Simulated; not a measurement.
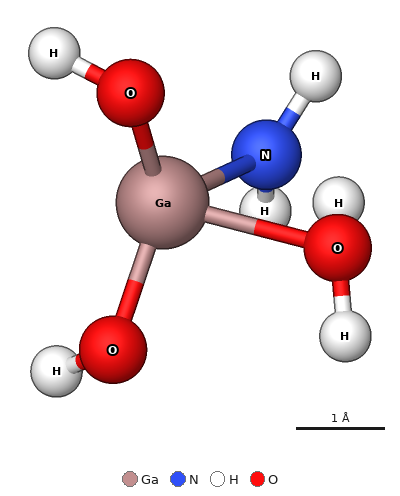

*The structure as given in the input (ball-and-stick view, seen at a tilt). Sticks mark near contacts.*

Bond lengths as drawn: Ga–N 2.28 Å, Ga–O 1.79 to 2.09 Å, H–N 1.06 Å and H–O 1.01 Å.

# Geometry relaxation of GaNH6O3

The run: geometry relaxation of GaNH6O3. Method and program: RKS PBE-D4/def2-SVP.

The input holds or restrains some coordinates. It belongs to a series of runs on one base structure; here: pulled along the bonds that form and break, towards end B.

The program's output
```
The last accepted step is kept in [file] (removed where the run ends without a failure and the disk answers)
Engine: dft, x86_64-unknown-linux-gnu
Functional definition: PBE
  parameter kappa = 0.804
  parameter beta = 0.06672455060314922
  exchange = pbe_x(kappa = kappa, mu = beta*pi^2/3)
  correlation = pbe_c(beta = beta)
1304 factors; their error is unknown
mean field evaluation 1: about -60057.3829 eV, gradient 1.1e2 eV
mean field evaluation 2: about -59943.8293 eV, gradient 2.5e2 eV
mean field evaluation 4: about -60076.7924 eV, gradient 3.5e1 eV
mean field evaluation 8: about -60079.2776 eV, gradient 1.6e-1 eV
mean field evaluation 16: about -60079.2234 eV, gradient 1.6e-3 eV
mean field -60079.22342928 eV, -2207.8707378656 hartree, gradient 2.2e-5 eV, S^2 0.000000; 0 other end points of the search recorded, 0 dependent functions left out
the calculation of the forces begins
reference -60079.22347326 eV, -2207.8707394821 hartree; 34, 34 occupied and 84, 84 virtual orbitals, 1304 factors
relax step   1: F+E_penalty+E_count = -60079.42424352 eV  Δ(F+E_penalty+E_count) = +0.000e0 eV  max|allowed force component| = 2.565e0 eV/Å  E_restraint = 24.34450415 eV  max|allowed force component, restraints' pulls added| = 2.446e1 eV/Å  Δτ_max = 0.0000 Å  (30 SCF iters, accepted)
  distance Ga 0 - O 8 = 2.0900 Å
  distance H 10 - N 1 = 1.3548 Å
  distance Ga 0 - N 1 = 2.2800 Å
  distance H 10 - O 8 = 1.3594 Å
these checks for a lower state are left out or cut short: starts, cluster_reference, orbital_swaps, neighbouring_geometries, increment
1304 factors; their error is unknown
mean field -60079.30848297 eV, -2207.8738635313 hartree, gradient 1.3e-5 eV, S^2 0.000000; 0 other end points of the search recorded, 0 dependent functions left out
[... from here on the field's lines of each further geometry are left out, up to the last ...]
relax step   2: F+E_penalty+E_count = -60079.50444750 eV  Δ(F+E_penalty+E_count) = -8.020e-2 eV  max|allowed force component| = 3.945e0 eV/Å  E_restraint = 9.45003494 eV  max|allowed force component, restraints' pulls added| = 1.574e1 eV/Å  Δτ_max = 0.1921 Å  (38 SCF iters, accepted)
relax step   3: F+E_penalty+E_count = -60079.72081216 eV  Δ(F+E_penalty+E_count) = -2.164e-1 eV  max|allowed force component| = 3.197e0 eV/Å  E_restraint = 1.95284476 eV  max|allowed force component, restraints' pulls added| = 6.361e0 eV/Å  Δτ_max = 0.1932 Å  (37 SCF iters, accepted)
relax step   4: F+E_penalty+E_count = -60079.93752096 eV  Δ(F+E_penalty+E_count) = -2.167e-1 eV  max|allowed force component| = 2.309e0 eV/Å  E_restraint = 0.10295824 eV  max|allowed force component, restraints' pulls added| = 1.525e0 eV/Å  Δτ_max = 0.1947 Å  (36 SCF iters, accepted)
relax step   5: F+E_penalty+E_count = -60080.07621261 eV  Δ(F+E_penalty+E_count) = -1.387e-1 eV  max|allowed force component| = 2.769e0 eV/Å  E_restraint = 0.04558764 eV  max|allowed force component, restraints' pulls added| = 1.140e0 eV/Å  Δτ_max = 0.2000 Å  (31 SCF iters, accepted)
relax step   6: F+E_penalty+E_count = -60080.24106590 eV  Δ(F+E_penalty+E_count) = -1.649e-1 eV  max|allowed force component| = 2.200e0 eV/Å  E_restraint = 0.02741157 eV  max|allowed force component, restraints' pulls added| = 3.020e0 eV/Å  Δτ_max = 0.1922 Å  (35 SCF iters, accepted)
relax step   7: F+E_penalty+E_count = -60080.42446360 eV  Δ(F+E_penalty+E_count) = -1.834e-1 eV  max|allowed force component| = 8.356e-1 eV/Å  E_restraint = 0.00996130 eV  max|allowed force component, restraints' pulls added| = 2.544e-1 eV/Å  Δτ_max = 0.2000 Å  (30 SCF iters, accepted)
relax step   8: F+E_penalty+E_count = -60080.45327652 eV  Δ(F+E_penalty+E_count) = -2.881e-2 eV  max|allowed force component| = 7.051e-1 eV/Å  E_restraint = 0.00941672 eV  max|allowed force component, restraints' pulls added| = 2.467e-1 eV/Å  Δτ_max = 0.1997 Å  (30 SCF iters, accepted)
the calculation of the forces begins
reference -60080.28335853 eV, -2207.9096895471 hartree; 34, 34 occupied and 84, 84 virtual orbitals, 1304 factors
relax step   9: F+E_penalty+E_count = -60080.46431833 eV  Δ(F+E_penalty+E_count) = -1.104e-2 eV  max|allowed force component| = 6.834e-1 eV/Å  E_restraint = 0.00878326 eV  max|allowed force component, restraints' pulls added| = 1.240e-1 eV/Å  Δτ_max = 0.1999 Å  (30 SCF iters, accepted)
  distance Ga 0 - O 8 = 1.7983 Å
  distance H 10 - N 1 = 1.0452 Å
  distance Ga 0 - N 1 = 3.1129 Å
  distance H 10 - O 8 = 2.2127 Å
1304 factors; their error is unknown
mean field evaluation 96: about -60080.2833 eV, gradient 7.5e-3 eV
```

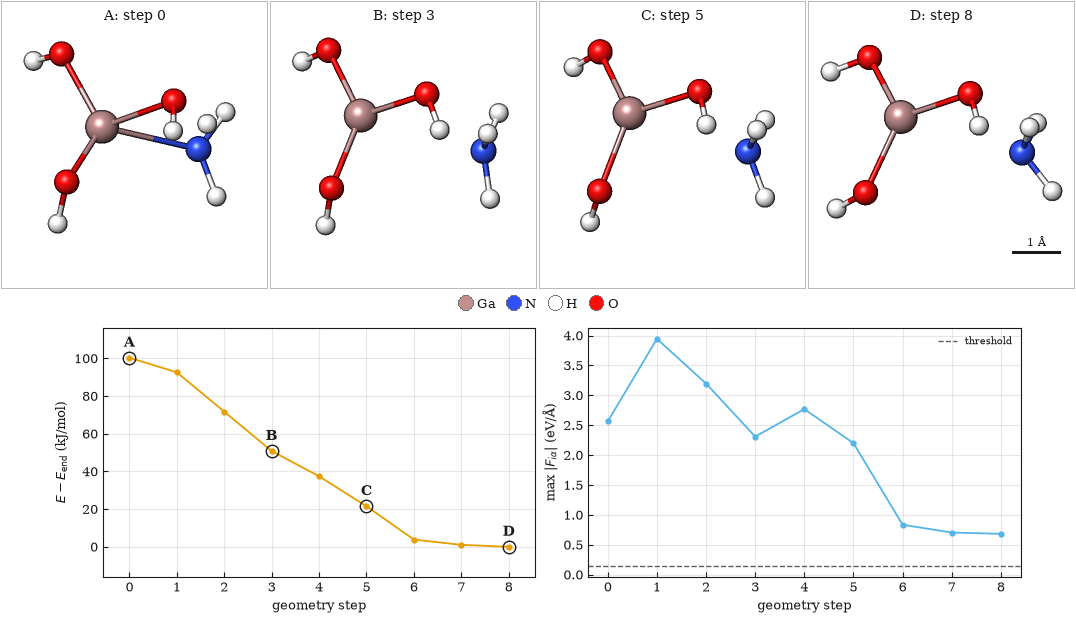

*Frames of the restrained relaxation (ball-and-stick view, seen at a tilt) above the curves, on which the letters mark them (the first geometry is step 0 here and step 1 in the log).*

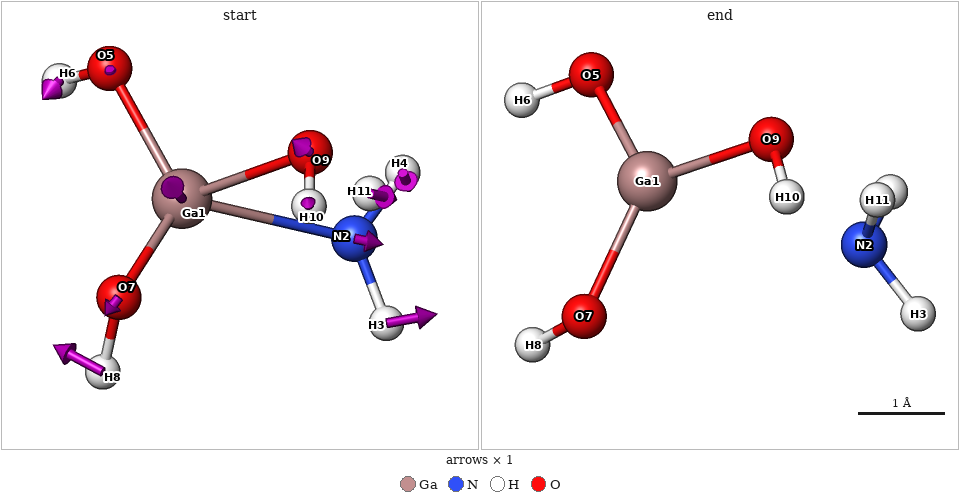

*Before (left) and after (right) the restrained relaxation, at one scale (ball-and-stick view, seen at a tilt). The pink arrows give the displacements, at true length.*

Over 8 geometry steps the energy falls by 100.4 kJ/mol. Largest force component: 2.6 eV/Å at the start, 0.68 eV/Å at the end. The largest move after the best rigid fit is that of H8, 0.72 Å. By element the largest moves are H 0.72 Å, Ga 0.69 Å, N 0.36 Å, O 0.35 Å. Among the contacts that change: Ga1–N2 2.280 → 3.113 Å, N2–H11 1.355 → 1.045 Å, Ga1–O9 2.090 → 1.798 Å, O5–H6 1.010 → 0.973 Å. New bonds form: N2–H11 (1.35 → 1.05 Å). Among the angles that change: O7–Ga1–O9 92.8° → 115.7°, H3–N2–H4 120.0° → 107.3°, O5–Ga1–O9 105.4° → 115.4°. (Atoms are counted from 1 in the order of the input.)

```
mean field -60080.28331401 eV, -2207.9096879112 hartree, gradient 1.9e-5 eV, S^2 0.000000; 1 other end points of the search recorded, 0 dependent functions left out
the calculation of the forces begins
reference -60080.28335853 eV, -2207.9096895471 hartree; 34, 34 occupied and 84, 84 virtual orbitals, 1304 factors
Total energy: -60080.46436285 eV, -2207.9163413332 hartree
Atom 0 at    -0.130683     0.488958    -0.459233 Å, force    -0.098772    -0.278417     0.415703 eV/Å
Atom 1 at    -0.053369     0.094934     2.627708 Å, force    -0.024970     0.484856    -0.683442 eV/Å
Atom 2 at    -0.783149     0.031668     3.347592 Å, force     0.000179    -0.010451    -0.006983 eV/Å
Atom 3 at     0.848089    -0.060573     3.092909 Å, force     0.031184     0.001820     0.036220 eV/Å
Atom 4 at     1.525734    -0.098920    -0.823304 Å, force     0.041093     0.010343    -0.006464 eV/Å
Atom 5 at     1.515122    -0.950216    -1.294941 Å, force    -0.003444    -0.033575    -0.008214 eV/Å
Atom 6 at    -1.710049    -0.218008    -0.983300 Å, force     0.060702    -0.045768    -0.013905 eV/Å
Atom 7 at    -1.636074    -1.174099    -1.160492 Å, force    -0.015767     0.029527    -0.013614 eV/Å
Atom 8 at    -0.221286     2.103173     0.328093 Å, force     0.012853     0.266217     0.048216 eV/Å
Atom 9 at    -1.149262     2.403147     0.338377 Å, force    -0.003006     0.002987     0.010865 eV/Å
Atom 10 at    -0.044273     1.081537     2.282793 Å, force    -0.000052    -0.427540     0.221619 eV/Å
Dipole moment:    -0.183867    -0.357279     0.224157 e Å
```

Trajectory as extended XYZ (Å, eV, eV/Å), 9 frames, from step=1 to step=9
```
11
Properties=species:S:1:pos:R:3:forces:R:3 step=1 energy=-60079.42424
Ga    0.0000    0.0000    0.0000   -0.0224   2.5653   1.9307
N     0.0000    0.0000    2.2800   -0.0823   1.9321  -1.2657
H    -0.8770   -0.2713    2.8100    1.5248   0.2800  -0.2012
H     0.8770    0.2713    2.8100   -1.1595  -1.1886  -0.1148
O     1.5501    0.0000   -0.8950    0.8891  -1.8734  -0.0993
H     1.8500   -0.9519   -1.0499   -0.3129   1.4246   0.1345
O    -1.5501    0.0000   -0.8950   -1.5241  -2.1213   0.3019
H    -2.0598   -0.8467   -0.6865    0.5309   1.2306  -0.5124
O    -0.2614    1.9661    0.6590   -0.5292  -0.5683   0.1405
H    -1.2001    2.2714    0.4451    1.3229  -0.6316   0.3114
H    -0.1679    1.2627    1.8185   -0.6372  -1.0496  -0.6257
11
Properties=species:S:1:pos:R:3:forces:R:3 step=2 energy=-60079.50445
Ga   -0.0084    0.1101   -0.1560   -0.1366   2.9456   1.9613
N    -0.0072    0.0470    2.4281   -0.3246   3.1331  -3.9447
H    -0.8784   -0.2737    2.8446    0.4270  -0.0627   0.9702
H     0.8881    0.2616    2.8484    0.1780  -0.9304   1.2644
O     1.5815   -0.0073   -0.9149    0.9795  -1.1537  -0.1424
H     1.8488   -0.9495   -1.0491   -0.0587   0.6262  -0.0074
O    -1.5903   -0.0114   -0.9206   -1.5851  -1.5272  -0.1929
H    -2.0595   -0.8475   -0.6870    0.0952   0.4304  -0.3526
O    -0.2541    1.9660    0.5011   -0.0885  -0.6504   0.1757
H    -1.2000    2.2697    0.4385    0.8450  -0.5592  -0.1929
H    -0.1597    1.1365    1.9632   -0.3313  -2.2519   0.4611
11
Properties=species:S:1:pos:R:3:forces:R:3 step=3 energy=-60079.72081
Ga   -0.0190    0.2336   -0.3030   -0.0066   2.2150   1.5363
N    -0.0139    0.0899    2.5314   -0.1277   1.4369  -3.1965
H    -0.8810   -0.2800    2.8762    0.0891  -0.4465   1.2634
H     0.9064    0.2440    2.8877    0.6739  -1.0638   1.5710
O     1.6072   -0.0171   -0.9209    0.8680  -0.4442  -0.1091
H     1.8486   -0.9506   -1.0500    0.0212  -0.0359  -0.0647
O    -1.6279   -0.0297   -0.9374   -1.3771  -0.7369  -0.5273
H    -2.0630   -0.8554   -0.6882   -0.2097  -0.4021  -0.0873
O    -0.2430    1.9745    0.3462   -0.1320   0.0969   0.2878
H    -1.1920    2.2586    0.4274    0.8296  -0.5652  -0.3474
H    -0.1618    1.0338    2.1267   -0.6287  -0.0541  -0.3260
11
Properties=species:S:1:pos:R:3:forces:R:3 step=4 energy=-60079.93752
Ga   -0.0295    0.3720   -0.4396   -0.0774   0.2428   0.6104
N    -0.0180    0.1022    2.6033    0.3290   1.4418  -2.3095
H    -0.8776   -0.3159    2.9431    0.5288  -0.2856   0.9473
H     0.9397    0.1844    2.9580   -0.5822  -0.9443   0.8464
O     1.6434   -0.0240   -0.9256    0.1230   0.0147   0.0553
H     1.8438   -0.9651   -1.0512   -0.1129  -0.1509  -0.0562
O    -1.6851   -0.0604   -0.9700   -0.3141  -0.1578  -0.2379
H    -2.0723   -0.8982   -0.6856    0.0166  -0.4150   0.0213
O    -0.2209    2.0222    0.2520   -0.0475   0.7605   0.4534
H    -1.1674    2.2426    0.4046    0.4004  -0.2415  -0.3031
H    -0.1952    1.0420    2.2071   -0.2637  -0.2650  -0.0275
11
Properties=species:S:1:pos:R:3:forces:R:3 step=5 energy=-60080.07621
Ga   -0.0504    0.4534   -0.4443   -0.1996  -0.1334   0.3395
N    -0.0008    0.0211    2.6014   -0.1753   1.3003  -2.7694
H    -0.8803   -0.2738    3.0209    0.5163  -0.0181   0.7415
H     0.9238    0.0887    3.0083   -0.1312  -0.5468   0.9879
O     1.6239    0.0063   -0.8825    0.1260   0.0309   0.0416
H     1.7948   -0.9440   -0.9921   -0.1367  -0.0833  -0.0360
O    -1.6956   -0.0870   -0.9390   -0.1787  -0.1171  -0.1010
H    -2.0154   -0.9559   -0.6494    0.1522  -0.1998  -0.0113
O    -0.2356    2.1167    0.2178   -0.1205   0.5008   0.3527
H    -1.1878    2.3557    0.2855    0.4079  -0.2178  -0.1269
H    -0.1157    0.9203    2.0697   -0.2604  -0.5156   0.5813
11
Properties=species:S:1:pos:R:3:forces:R:3 step=6 energy=-60080.24107
Ga   -0.0778    0.5289   -0.5306   -0.2938  -0.4215   0.7983
N    -0.0045    0.0205    2.5450   -0.6517   2.2004  -2.0869
H    -0.8601   -0.2429    3.0540    0.6445   0.0491   0.3373
H     0.8960   -0.0324    3.0154   -0.1140  -0.2813   0.6131
O     1.5978    0.0007   -0.8851    0.0985  -0.0700  -0.0560
H     1.7058   -0.9626   -0.9995   -0.1539   0.1239  -0.0425
O    -1.7112   -0.1466   -0.9473   -0.0708  -0.4695   0.0801
H    -1.9019   -1.0794   -0.6869    0.3693   0.5769  -0.1904
O    -0.2158    2.1462    0.2693   -0.2349   0.2782  -0.0827
H    -1.1607    2.4161    0.2535    0.3128  -0.0978  -0.0046
H    -0.1066    1.0531    2.2083    0.0939  -1.8883   0.6345
11
Properties=species:S:1:pos:R:3:forces:R:3 step=7 energy=-60080.42446
Ga   -0.0828    0.5194   -0.5041   -0.0666  -0.4075   0.4165
N    -0.0571    0.0596    2.5720   -0.2276   0.5381  -0.8356
H    -0.8548   -0.1325    3.1958    0.2544   0.0741  -0.0388
H     0.8216   -0.0356    3.0922   -0.0710   0.0131   0.1081
O     1.5696   -0.0034   -0.9894   -0.0514  -0.0420   0.0935
H     1.6088   -0.9600   -1.1744   -0.0394   0.0515  -0.0544
O    -1.6841   -0.1920   -0.9716    0.0461  -0.1242   0.0702
H    -1.7513   -1.1488   -0.7814    0.0918   0.1552  -0.0786
O    -0.1757    2.1255    0.3035   -0.0468   0.3155   0.0200
H    -1.1079    2.4167    0.3112    0.0446  -0.0010   0.0033
H    -0.1254    1.0526    2.2424    0.0659  -0.5726   0.2959
11
Properties=species:S:1:pos:R:3:forces:R:3 step=8 energy=-60080.45328
Ga   -0.1197    0.5064   -0.4818    0.0668  -0.3527   0.4029
N    -0.0370    0.0755    2.5992   -0.0443   0.4755  -0.7051
H    -0.8135   -0.0581    3.2584    0.0353   0.0350   0.0048
H     0.8393   -0.0329    3.1231   -0.0043  -0.0125   0.0212
O     1.5450   -0.0482   -0.8798   -0.0405  -0.2465  -0.0600
H     1.5464   -0.9596   -1.2387   -0.0159   0.2467   0.0672
O    -1.6921   -0.2026   -1.0241   -0.0274  -0.1583   0.0481
H    -1.7078   -1.1791   -0.9740    0.0618   0.1741  -0.0451
O    -0.2033    2.1141    0.3215   -0.0043   0.2625   0.0269
H    -1.1290    2.4196    0.3254   -0.0259   0.0251   0.0118
H    -0.0675    1.0664    2.2670   -0.0013  -0.4488   0.2275
11
Properties=species:S:1:pos:R:3:forces:R:3 step=9 energy=-60080.46432
Ga   -0.1307    0.4890   -0.4592   -0.0988  -0.2784   0.4157
N    -0.0534    0.0949    2.6277   -0.0250   0.4849  -0.6834
H    -0.7831    0.0317    3.3476    0.0002  -0.0105  -0.0070
H     0.8481   -0.0606    3.0929    0.0312   0.0018   0.0362
O     1.5257   -0.0989   -0.8233    0.0411   0.0103  -0.0065
H     1.5151   -0.9502   -1.2949   -0.0034  -0.0336  -0.0082
O    -1.7100   -0.2180   -0.9833    0.0607  -0.0458  -0.0139
H    -1.6361   -1.1741   -1.1605   -0.0158   0.0295  -0.0136
O    -0.2213    2.1032    0.3281    0.0129   0.2662   0.0482
H    -1.1493    2.4031    0.3384   -0.0030   0.0030   0.0109
H    -0.0443    1.0815    2.2828   -0.0001  -0.4275   0.2216
```

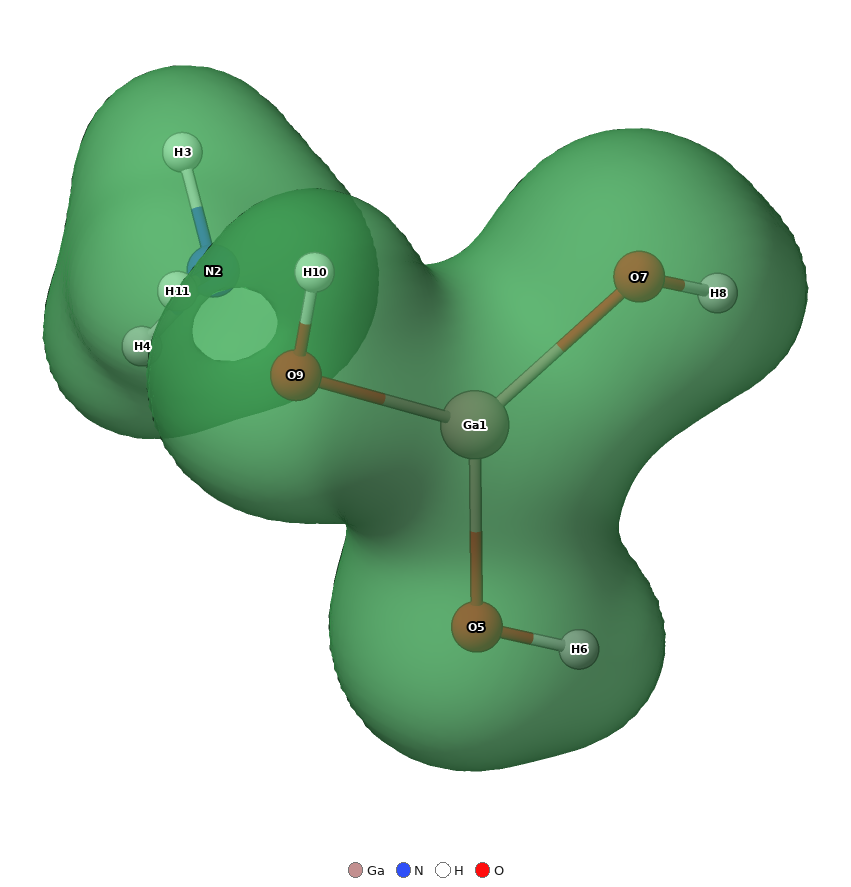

*Isosurface of the electron density at 0.1 e/Å³ (green), seen at an oblique angle.*

At this value the surface is in one piece. It is pinched off along the Ga···N (3.11 Å) contacts. On the grid the lowest density along these lines, outside the cores, is 0.07 e/Å³ (Ga···N, 3.11 Å), 0.86 e/Å³ (Ga–O, 1.79 Å), 2.3 e/Å³ (O–H, 0.97 Å) and 2.2 e/Å³ (N–H, 1.03 Å).

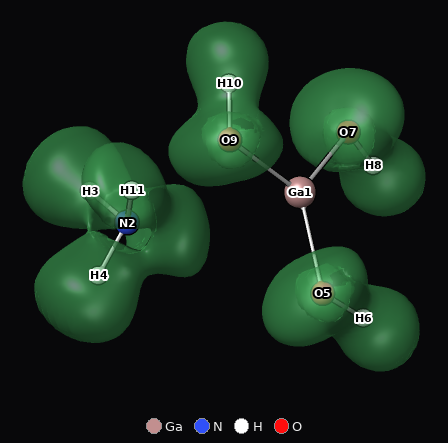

*Isosurface of the electron localisation function at 0.75 (green), seen face on. Only the valence region is drawn (cores and ρ < 0.01 e/Å³ removed).*

Values along some short contacts: Ga1···N2 (3.11 Å): the ELF is only about 0.05 between them. Ga–O (1.79 Å): the ELF peaks at about 0.85 in the valence shell of O, 0.6 Å from its nucleus, and is about 0.25 at the midpoint.

The run was set up as follows.

The input
```yaml
crystal:
  periodic: [false, false, false]
  atoms:
    - { symbol: Ga, position_ang: [0.0, 0.0, 0.0] }
    - { symbol: "N", position_ang: [0.0, 0.0, 2.28] }
    - { symbol: H, position_ang: [-0.877, -0.2713, 2.81] }
    - { symbol: H, position_ang: [0.877, 0.2713, 2.81] }
    - { symbol: O, position_ang: [1.5501, 0.0, -0.895] }
    - { symbol: H, position_ang: [1.85, -0.9519, -1.0499] }
    - { symbol: O, position_ang: [-1.5501, 0.0, -0.895] }
    - { symbol: H, position_ang: [-2.0598, -0.8467, -0.6865] }
    - { symbol: O, position_ang: [-0.2614, 1.9661, 0.659] }
    - { symbol: H, position_ang: [-1.2001, 2.2714, 0.4451] }
    - { symbol: H, position_ang: [-0.1679, 1.2627, 1.8185] }
basis:
  gaussian: { orbitals: def2-SVP }
hamiltonian:
  xc: pbe
  dispersion: d4
relax:
  f_tol: 0.15
  max_steps: 25
  restrain:
    - { distance: [0, 8], at: 1.79, k: 30.0 }
    - { distance: [10, 1], at: 1.06, k: 30.0 }
    - { distance: [0, 1], at: 3.13, k: 30.0 }
    - { distance: [10, 8], at: 2.21, k: 30.0 }
output:
  orbitals: {}
```

Command:
```bash
dft run input.yaml --threads 4 --pin off --max-ram 5120MiB --backend cpu --events-out ev --progress --plain --runs-dir out
```

Results in brief

```tsv
quantity	value
outcome	converged under the restraints of the input
total energy	−60080.4644 eV
mean-field energy	−60080.2834 eV
largest force (length of the vector) at the end, held atoms and coordinates included	0.838 eV/Å
hardware	4 threads of Intel Xeon @ 3.00GHz (Skylake/Cascade Lake), 12 GiB of memory available, shared host
wall time	11 s (CPU time 38 s)
peak memory	0.19 GiB
```
